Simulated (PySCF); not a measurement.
## CF$_{4}$: geometry relaxation

- system: CF$_{4}$, SMILES FC(F)(F)F
- method: SVWN5/def2-SVP, RKS (PySCF 2.14.0)

The geometry comes from this level: PBE0-D4/def2-TZVP symmetrised. Figures and captions count atoms from 1; the log counts them from 0 in places.

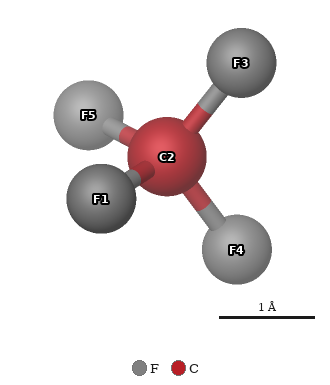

**Figure 1.** The input geometry (ball-and-stick view, seen at a tilt; atoms are numbered from 1 in the order of the input). Bond lengths as drawn: C–F 1.32 Å.

Results in brief:

```json
{"quantity": "outcome", "value": "converged"}
{"quantity": "total energy", "value": "−434.319451 hartree"}
{"quantity": "basis functions", "value": "70"}
{"quantity": "HOMO", "value": "−10.22 eV"}
{"quantity": "LUMO", "value": "3.63 eV"}
{"quantity": "zero-point energy", "value": "0.017345 hartree"}
{"quantity": "dipole moment", "value": "0.00 D"}
{"quantity": "wavenumbers, lowest and highest", "value": "431 and 1314 cm⁻¹"}
{"quantity": "hardware", "value": "1 thread of Intel Xeon @ 2.50GHz (Skylake/Cascade Lake), 189 GiB of memory available, shared host"}
{"quantity": "wall time", "value": "3.8 min"}
{"quantity": "peak memory", "value": "0.59 GiB"}
```

Remarks:

Further notes kept with the run: symmetry number missed.

The input (run.py):
```python
import numpy
from pyscf import gto, dft, symm
from pyscf.hessian import thermo
from pyscf.geomopt.geometric_solver import kernel as optimise

system = gto.Mole()
system.atom = 'input.xyz'
system.max_memory = 1860
system.spin = 0
system.verbose = 3
system.basis = 'def2-svp'
system.build()

mf = dft.RKS(system)
mf.xc = 'svwn'
mf.grids.level = 4
mf.conv_tol = 1e-10
converged, mol_eq = optimise(mf, maxsteps=80)
print('converged:', converged)
print(mol_eq.tostring())

mf.reset(mol_eq)
system = mol_eq
mf.kernel()
etot = mf.e_tot
print(f'total energy: {etot:.8f} hartree')
hess = mf.Hessian().kernel()
modes = thermo.harmonic_analysis(system, hess)
print('frequencies (1/cm)', numpy.round(modes['freq_wavenumber'], 1))
symm.geom.TOLERANCE = 1e-3  # for the symmetry number
th = thermo.thermo(mf, modes['freq_au'], 298.15, 101325)
thermo.dump_thermo(system, th)
```

File input.xyz:
```
5

F     -0.860122     0.040090     0.997815
C     -0.000004     0.000007    -0.000019
F      1.147505    -0.486663     0.428303
F     -0.474020    -0.771217    -0.957904
F      0.186639     1.217786    -0.468202
```

Launched with:
```bash
OMP_NUM_THREADS=1 python run.py
```

The program's output:
```
#|     Arguments passed to driver run_optimizer():      |#
customengine              <pyscf.geomopt.geometric_solver.PySCFEngine object>
maxiter                   80
----------------------------------------------------------
Custom engine selected.
Bonds will be generated from interatomic distances less than 1.20 times sum of covalent radii
15 internal coordinates being used (instead of 15 Cartesians)
Internal coordinate system (atoms numbered from 1):
Distance 1-2
Distance 2-3
Distance 2-4
Distance 2-5
Angle 1-2-3
Angle 1-2-4
Angle 1-2-5
Angle 3-2-4
Angle 3-2-5
Angle 4-2-5
Translation-X 1-5
Translation-Y 1-5
Translation-Z 1-5
Rotation-A 1-5
Rotation-B 1-5
Rotation-C 1-5
<class 'geometric.internal.Distance'> : 4
<class 'geometric.internal.Angle'> : 6
<class 'geometric.internal.TranslationX'> : 1
<class 'geometric.internal.TranslationY'> : 1
<class 'geometric.internal.TranslationZ'> : 1
<class 'geometric.internal.RotationA'> : 1
<class 'geometric.internal.RotationB'> : 1
<class 'geometric.internal.RotationC'> : 1
> ===== Optimization Info: ====
> Job type: Energy minimization
> Maximum number of optimization cycles: 80
> Initial / maximum trust radius (Angstrom): 0.100 / 0.300
> Convergence Criteria:
> Will converge when all 5 criteria are reached:
>  |Delta-E| < 1.00e-06
>  RMS-Grad  < 3.00e-04
>  Max-Grad  < 4.50e-04
>  RMS-Disp  < 1.20e-03
>  Max-Disp  < 1.80e-03
> === End Optimization Info ===

Geometry optimization cycle 1
Cartesian coordinates (Angstrom)
 Atom        New coordinates             dX        dY        dZ
   F  -0.860122   0.040090   0.997815    0.000000  0.000000  0.000000
   C  -0.000004   0.000007  -0.000019    0.000000  0.000000  0.000000
   F   1.147505  -0.486663   0.428303    0.000000  0.000000  0.000000
   F  -0.474020  -0.771217  -0.957904    0.000000  0.000000  0.000000
   F   0.186639   1.217786  -0.468202   -0.000000  0.000000  0.000000

WARN: Mole.unit (angstrom) is changed to Bohr

converged SCF energy = -434.319435898886
--------------- RKS_Scanner gradients ---------------
         x                y                z
0 F    -0.0014033511     0.0000785499     0.0016061063
1 C    -0.0000050428     0.0000091105    -0.0000244285
2 F     0.0018628633    -0.0008100372     0.0006839144
3 F    -0.0007651204    -0.0012753877    -0.0015346083
4 F     0.0002911248     0.0019788762    -0.0007336137
----------------------------------------------
cycle 1: E = -434.319435899  dE = -434.319  norm(grad) = 0.0042727
Step    0 : Gradient = 1.911e-03/2.143e-03 (rms/max) Energy = -434.3194358989
Hessian Eigenvalues: 5.00000e-02 5.00000e-02 5.00000e-02 ... 6.24363e-01 6.24421e-01 6.24425e-01

Geometry optimization cycle 2
Cartesian coordinates (Angstrom)
 Atom        New coordinates             dX        dY        dZ
   F  -0.858720   0.040093   0.996532    0.001402  0.000003 -0.001283
   C   0.000191   0.000194   0.000037    0.000195  0.000187  0.000056
   F   1.146146  -0.485712   0.427793   -0.001359  0.000951 -0.000510
   F  -0.473163  -0.769843  -0.956645    0.000857  0.001374  0.001259
   F   0.186577   1.216271  -0.467585   -0.000062 -0.001515  0.000617
converged SCF energy = -434.319450676249
--------------- RKS_Scanner gradients ---------------
         x                y                z
0 F    -0.0000296229    -0.0000004947     0.0000305921
1 C    -0.0000099599    -0.0000007660    -0.0000044676
2 F     0.0000285126    -0.0000146070     0.0000088748
3 F    -0.0000120446    -0.0000156152    -0.0000233770
4 F     0.0000033634     0.0000123710    -0.0000143832
----------------------------------------------
cycle 2: E = -434.319450676  dE = -1.47774e-05  norm(grad) = 6.59174e-05
Step    1 : Displace = 1.622e-03/1.836e-03 (rms/max) Trust = 1.000e-01 (=) Grad = 2.948e-05/4.259e-05 (rms/max) E (change) = -434.3194506762 (-1.478e-05) Quality = 1.010
Hessian Eigenvalues: 4.99432e-02 5.00000e-02 5.00000e-02 ... 6.24363e-01 6.24420e-01 6.24945e-01

Geometry optimization cycle 3
Cartesian coordinates (Angstrom)
 Atom        New coordinates             dX        dY        dZ
   F  -0.858479   0.040226   0.996520    0.000240  0.000133 -0.000012
   C   0.000414   0.000405   0.000054    0.000223  0.000211  0.000017
   F   1.146344  -0.485480   0.427806    0.000197  0.000232  0.000012
   F  -0.472917  -0.769623  -0.956614    0.000246  0.000220  0.000031
   F   0.186732   1.216503  -0.467484    0.000156  0.000232  0.000100
converged SCF energy = -434.319450679639
--------------- RKS_Scanner gradients ---------------
         x                y                z
0 F     0.0000005376    -0.0000033728    -0.0000048879
1 C    -0.0000032351    -0.0000013506    -0.0000053677
2 F    -0.0000062604    -0.0000062176     0.0000030337
3 F    -0.0000065573    -0.0000056948     0.0000041066
4 F    -0.0000042466    -0.0000025267     0.0000003612
----------------------------------------------
cycle 3: E = -434.31945068  dE = -3.39071e-09  norm(grad) = 1.67497e-05
```

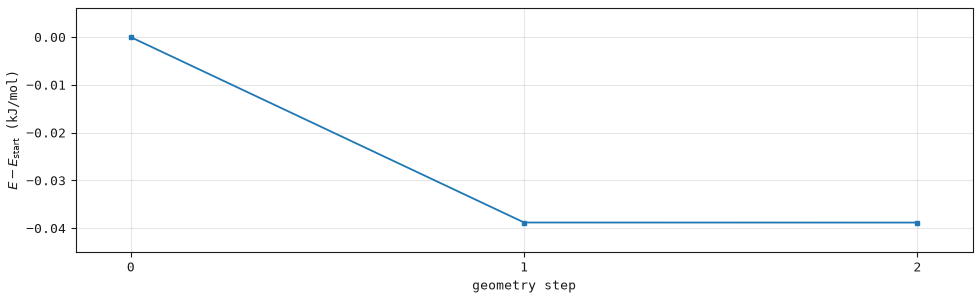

**Figure 2.** Progress of the relaxation, step by step (steps are counted from 0). No atom moves by more than 0.005 Å after the best rigid fit. After 2 geometry steps the energy has fallen by 0.04 kJ/mol. Largest force component: 0.1 eV/Å at the start, 0.00034 eV/Å at the end.

```
Step    2 : Displace = 3.416e-05/5.224e-05 (rms/max) Trust = 1.414e-01 (+) Grad = 7.491e-06/9.607e-06 (rms/max) E (change) = -434.3194506796 (-3.391e-09) Quality = 0.280
Hessian Eigenvalues: 4.99432e-02 5.00000e-02 5.00000e-02 ... 6.24363e-01 6.24420e-01 6.24945e-01
Converged! =D

converged: True
F          -0.85847947        0.04022571        0.99651962
C           0.00041365        0.00040452        0.00005358
F           1.14634370       -0.48548037        0.42780559
F          -0.47291729       -0.76962333       -0.95661376
F           0.18673222        1.21650316       -0.46748448
converged SCF energy = -434.319450679643
total energy: -434.31945068 hartree
frequencies (1/cm) [ 431.2  431.5  626.2  626.6  627.   927.9 1314.4 1314.4 1314.5]
temperature 298.1500 [K]
pressure 101325.00 [Pa]
Rotational constants [GHz] 5.75895 5.75882 5.75859
Symmetry number 3
Zero-point energy (ZPE) 0.01735 [Eh]   45539.933 [J/mol]
                           tot       elec      trans        rot        vib
Entropy [J/mol/K]       272.870      0.000    164.586     95.193     13.091
Cv [J/mol/K]             52.634      0.000     12.472     12.472     27.690
Cp [J/mol/K]             60.948      0.000     20.786     12.472     27.690
Internal energy [J/mol]                      3718.434   3718.434  48370.408
Internal energy [Eh]   -434.29819  -434.31945
Enthalpy [J/mol]                             6197.391   3718.434  48370.408
Enthalpy [Eh]          -434.29725
Gibbs free energy [J/mol]                  -42874.054 -24663.446  44467.414
Gibbs free energy [Eh] -434.32824
```

Trajectory as extended XYZ (Å, eV, eV/Å), 3 frames, from step=0 to step=2:
```
5
Properties=species:S:1:pos:R:3:forces:R:3 step=0 energy=-11818.43392
F    -0.8601    0.0401    0.9978    0.0722  -0.0040  -0.0826
C     0.0000    0.0000    0.0000    0.0003  -0.0005   0.0013
F     1.1475   -0.4867    0.4283   -0.0958   0.0417  -0.0352
F    -0.4740   -0.7712   -0.9579    0.0393   0.0656   0.0789
F     0.1866    1.2178   -0.4682   -0.0150  -0.1018   0.0377
5
Properties=species:S:1:pos:R:3:forces:R:3 step=1 energy=-11818.43433
F    -0.8587    0.0401    0.9965    0.0015   0.0000  -0.0016
C     0.0002    0.0002    0.0000    0.0005   0.0000   0.0002
F     1.1461   -0.4857    0.4278   -0.0015   0.0008  -0.0005
F    -0.4732   -0.7698   -0.9566    0.0006   0.0008   0.0012
F     0.1866    1.2163   -0.4676   -0.0002  -0.0006   0.0007
5
Properties=species:S:1:pos:R:3:forces:R:3 step=2 energy=-11818.43433
F    -0.8585    0.0402    0.9965    0.0000   0.0002   0.0003
C     0.0004    0.0004    0.0001    0.0002   0.0001   0.0003
F     1.1463   -0.4855    0.4278    0.0003   0.0003  -0.0002
F    -0.4729   -0.7696   -0.9566    0.0003   0.0003  -0.0002
F     0.1867    1.2165   -0.4675    0.0002   0.0001   0.0000
```

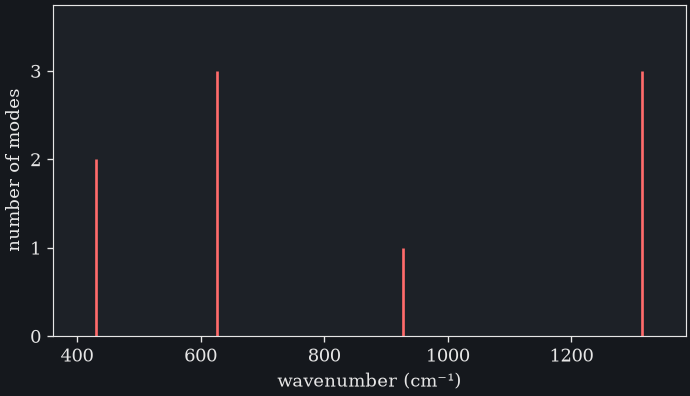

**Figure 3.** Harmonic vibrational wavenumbers from the force constants; neighbouring modes closer than 4 cm⁻¹ are counted in one stick. 9 modes from 431 to 1314 cm⁻¹, none imaginary.

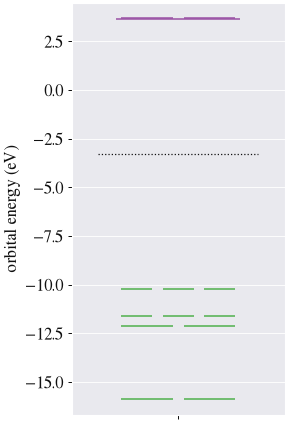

**Figure 4.** Orbital energies near the frontier; the dotted line parts filled from empty levels, and levels within 0.02 eV of each other stand side by side. Highest filled −10.22 eV, lowest empty 3.63 eV, 13.85 eV apart.
